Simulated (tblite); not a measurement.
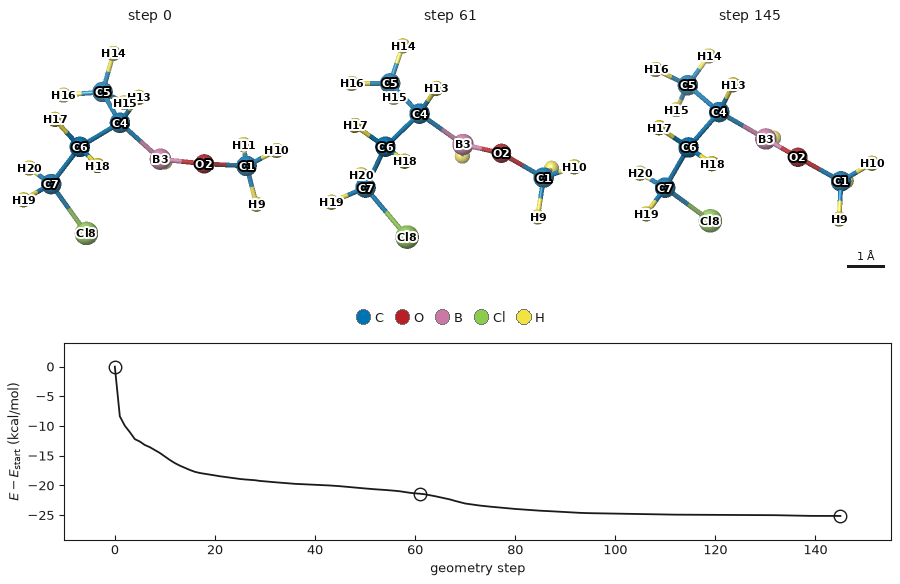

Frames of a relaxation of C5H12BClO, marked on the history of the run. Style: ball-and-stick. Shown at a tilt.

Computed with GFN2-xTB geometry optimisation, gas phase in tblite 0.8.0. 

Describe the path.

The energy falls by 25.1 kcal/mol in 145 geometry steps. The largest move after the best rigid fit is that of an H atom, 1.35 Å. By element the largest moves are H 1.35 Å, Cl 0.84 Å, B 0.61 Å, C 0.51 Å, O 0.29 Å. Some distances before and after: B–Cl 2.877 → 2.724 Å, B–O 1.449 → 1.333 Å, C–H 1.132 → 1.091 Å, C–C 1.493 → 1.531 Å. Among the angles between lasting bonds that change: C–O–B 113.6° → 124.3°, C–B–H 116.0° → 121.8°, H–C–H 104.7° → 109.6°. Groups turn about C–C by about 55°, B–O by about 25°, C–O by about 25°. The run took 1.3 s on 1 thread of Arm Neoverse V1, on a shared host. From step 0 to 61: an H atom moves most (0.94 Å), energy −21.4 kcal/mol. From step 61 to 145: the Cl atom moves most (0.95 Å), energy −3.74 kcal/mol.
